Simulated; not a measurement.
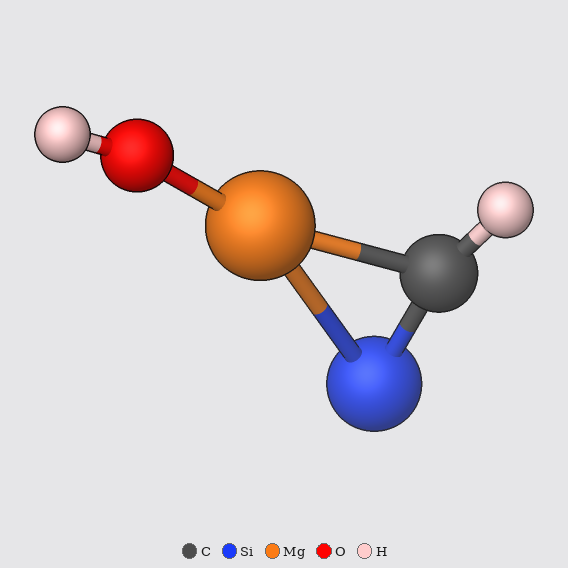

Ball-and-stick drawing of a structure.

Which formula does it have?

Answer. CH2MgOSi, 6 atoms: 1 carbon, 2 hydrogen, 1 magnesium, 1 oxygen and 1 silicon.

Count the bonded pairs by element.

Answer. 1 C–Si, 1 Mg–Si, 1 C–H, 1 Mg–O, 1 C–Mg, 1 O–H. Sticks follow a distance rule.

More results for the same structure follow; atom numbers are the same in all pictures, views and colours differ. The computed structure is the end point of a PBE0-D4/def2-TZVP optimisation. No frequency run is at hand to confirm it as a minimum.

### Shape

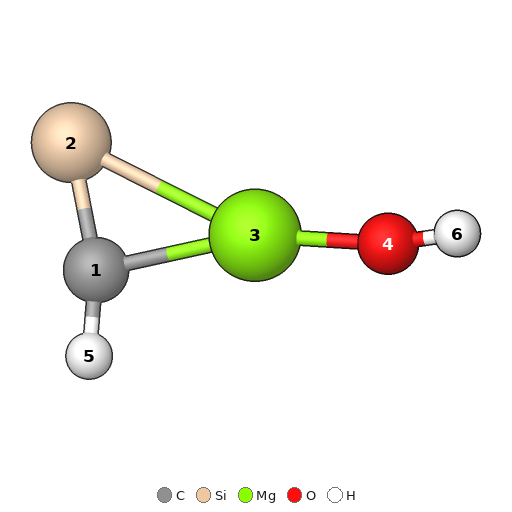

Numbered structure. No frequency run is at hand to confirm it as a minimum.

Which atoms are bonded, and how long are the bonds?

```tsv
bond	length (Å)
C1–Si2	1.655
C1–Mg3	2.129
C1–H5	1.085
Si2–Mg3	2.736
Mg3–O4	1.758
O4–H6	0.947
```

### Electronic properties

No frequency run is at hand to confirm it as a minimum. Method: RKS PBE0-D4/def2-TZVPP.

Computed properties:

- HOMO energy (Kohn–Sham orbital): −6.88 eV
- LUMO energy (Kohn–Sham orbital): −1.94 eV
- HOMO–LUMO gap: 4.94 eV

### Dipole moment

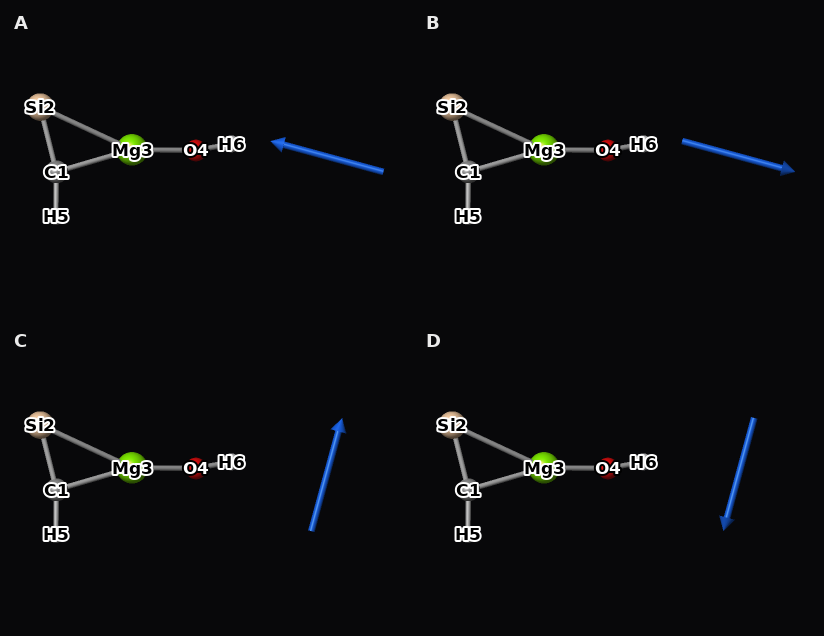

The same molecule four times, each with an arrow. No frequency run is at hand to confirm it as a minimum. Method: RKS PBE0-D4/def2-TZVP.

Which arrow points along the dipole moment, from the negative to the positive end?

Answer. B. The dipole moment is 0.36 D; it points from the side of Si2 to the side of H6 (the outermost atoms at the two ends).

### Charges

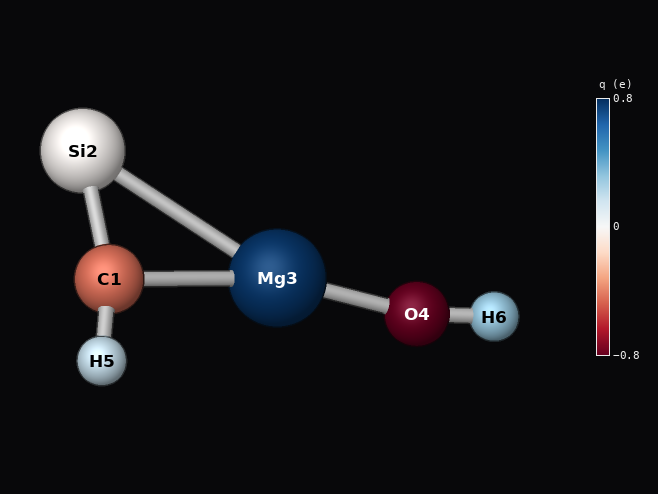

Atoms are coloured by their Mulliken charges. No frequency run is at hand to confirm it as a minimum. Level of theory: RKS PBE0-D4/def2-TZVP.

Which atom carries the highest charge (most positive or least negative)?

Answer. Mg3 (0.78 e).

And the lowest?

Answer. O4 (−0.80 e).

List the Mulliken charges.

| atom | value (e) |
| --- | --- |
| C1 | −0.44 |
| Si2 | −0.02 |
| Mg3 | 0.78 |
| O4 | −0.80 |
| H5 | 0.18 |
| H6 | 0.30 |

Mulliken values depend strongly on the basis set and can even reverse the polarity of a bond.

Wall time of the runs with 6 atoms in the input: PBE0-D4/def2-TZVPP, 2.3 s; PBE0-D4/def2-TZVP, 31 s. They ran on 2 threads of Arm Neoverse V1. Launch command: `dft run in.yaml --threads 2 --pin off --events-out ev --progress --plain --max-ram 4352MiB`. Each time covers all that its run computed. The hosts were shared, and the program was a development build.
